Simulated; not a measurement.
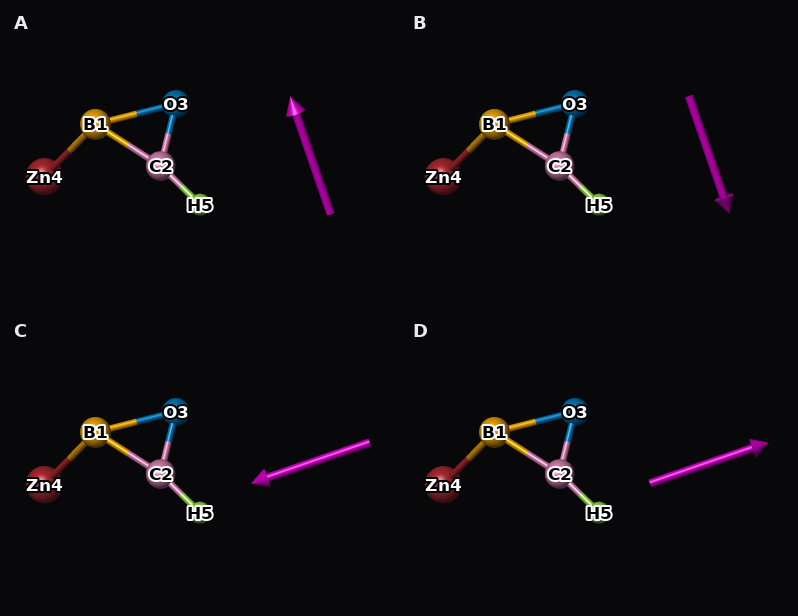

The same molecule four times, each with an arrow. The geometry was computed by an optimisation with PBE0-D4/def2-TZVP. No frequency run is at hand to confirm it as a minimum. Properties computed with RKS PBE0-D4/def2-TZVP.

**Which arrow points along the dipole moment, from the negative to the positive end?**

B. The dipole moment is 2.05 D; it points from the side of B1 to the side of H5 (the outermost atoms at the two ends).

Timing: the PBE0-D4/def2-TZVP run behind this (5 atoms in its input) took 54 s of wall time on 2 threads of Arm Neoverse V1. The host was shared, so the time is rough. The program was a development build.
